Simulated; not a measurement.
# Relaxation around Ti on the In site in InP

Ti on the In site in InP, a crystal with space group F4̄3m: charge state −1, in a supercell of 54 atoms whose total spin moment was set to 2 μB. The atoms were relaxed with r²SCAN.

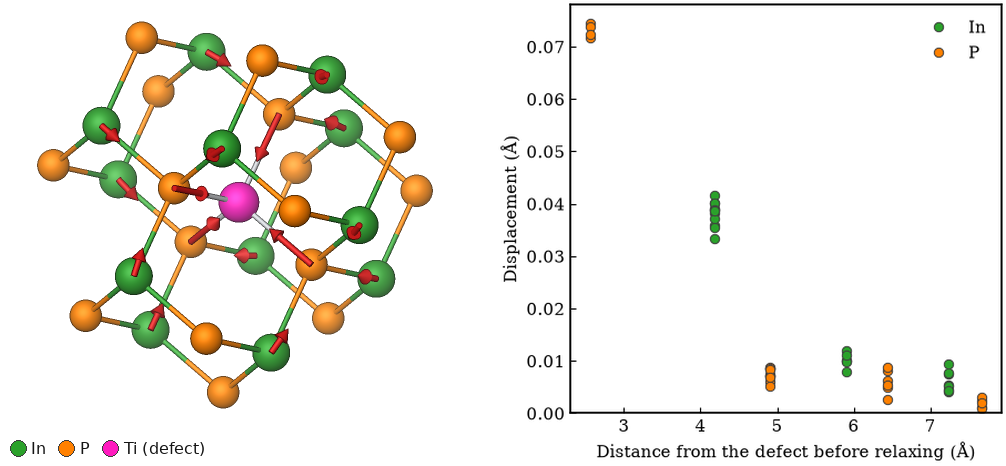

Left: the surroundings of the defect before relaxing, with arrows 20 times as long as the displacements. Right: how far each other atom moves.

The nearest neighbours of the Ti atom are four P. Their distance from it shrinks from 2.56 to 2.49 Å on average. The largest displacement of another atom is 0.07 Å; beyond 6.3 Å, half the shortest distance between a defect and its periodic image, no atom moves by more than 0.01 Å.

The run (relaxation of atoms, r2SCAN, spin-polarised, TiIn26P27, 54 atoms, charge -1, k-mesh 2×2×2, cutoff 500 eV) took 17 min on 4 threads of Arm Neoverse V2, shared host.
